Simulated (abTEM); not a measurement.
# Electron beams through SrCoO₃ along [001]

SrCoO₃ in the cubic space group Pm3̄m; a = 3.838 Å. A parallel beam of 100 keV electrons enters along [001]; the intensities behind ever thicker crystals come from a multislice simulation (abTEM) with the atoms at rest. Each diffracted beam stands for itself alone; its equivalents by symmetry are as strong.

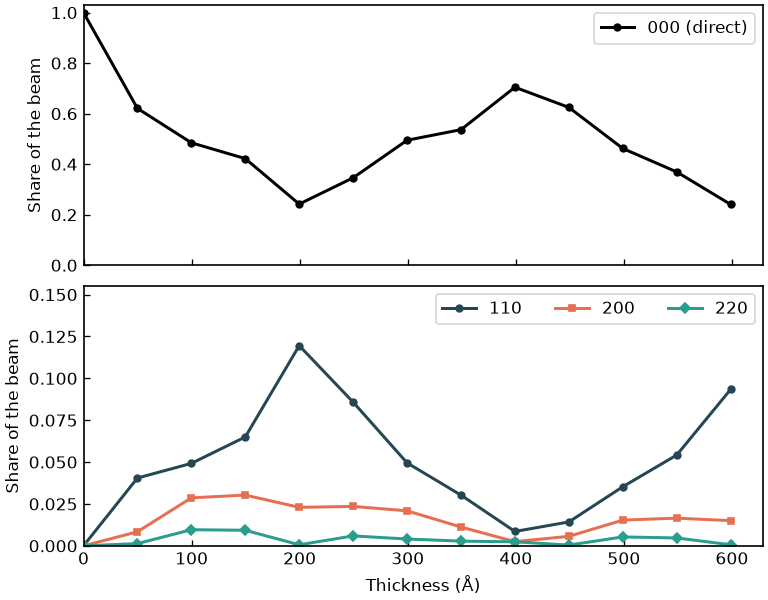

The direct beam falls to 24 % near 200 Å and is back at 70 % near 399 Å. This swing comes from repeated scattering: what leaves the direct beam returns to it further down. The strongest diffracted beam, 110, reaches 12.0 % at 200 Å. The potential includes the change by bonding. With free atoms instead, the largest difference among the thicknesses shown is on 000 at 549 Å: 29.5 instead of 36.9 %. The points lie 50 Å apart, so quicker swings would not show.

Cost of the run (abTEM, diffraction pattern, SrCoO3): 9.3 s of wall time on 1 thread of Arm Neoverse V1, shared host.
